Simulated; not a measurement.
# Sc on the Au(111) surface

Sc atoms on one face of an Au(111) slab of four planes, one for every four atoms of the outermost plane. The atoms were relaxed with PBEsol. Deeper planes are drawn paler.

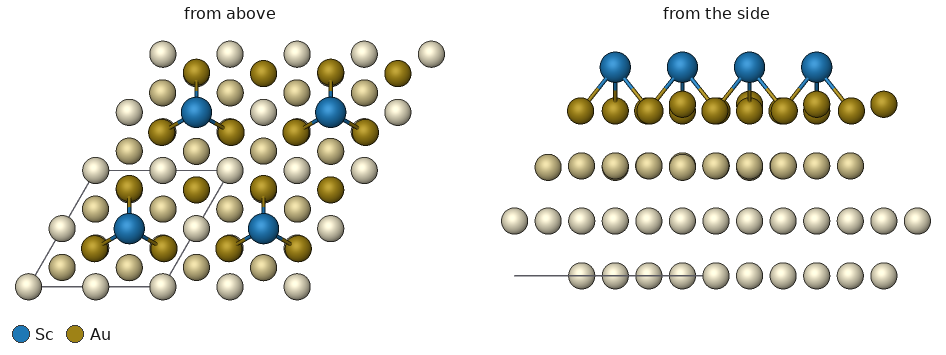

Each Sc sits in a hollow between three atoms, 1.81 Å above the outermost plane of Au, with Sc–Au distances of 2.55 Å. No atom of the second plane lies below it, which makes it the fcc hollow. Whether another site would be lower in energy isn't told by this run.

The run (relaxation of atoms and DOS, PBEsol, ScAu16, 17 atoms, k-mesh 6×6×1, cutoff 420 eV) took 8.9 min on 4 threads of Arm Neoverse N1, shared host.
